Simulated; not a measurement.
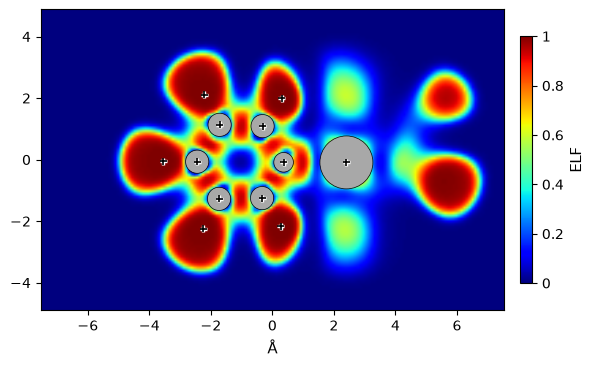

The electron localisation function on a plane through atoms (crosses mark nuclei in the plane; grey discs cover the cores).

Level of theory: UKS PBE0-D4/def2-TZVP.

Candidates:
A. AsH$_{22}$Si$_{11}$ (doublet)
B. C$_{17}$H$_{13}$Cl$_{3}$N$_{2}$Si (charge +1, doublet)
C. C$_{11}$H$_{11}$Cl$_{2}$NRu (triplet)

Question: Which candidate gave the map?

Answer: Candidate C: C$_{11}$H$_{11}$Cl$_{2}$NRu on the plane of atoms N16, C17 and C18, which holds Ru, N, C and H. C–N (1.36 Å): the ELF peaks at about 0.90 between the atoms (a covalent bond). C–C (1.40 Å): the ELF peaks at about 0.95 between the atoms: localised, covalent bonding.

Time and hardware: 3 timed runs behind this (PBE0-D4/def2-TZVP single point) needed 6 to 13 s of wall time each, on one NVIDIA H100 GPU, with 2 threads of AMD EPYC 7R13. Shared hosts and GPUs; development build.
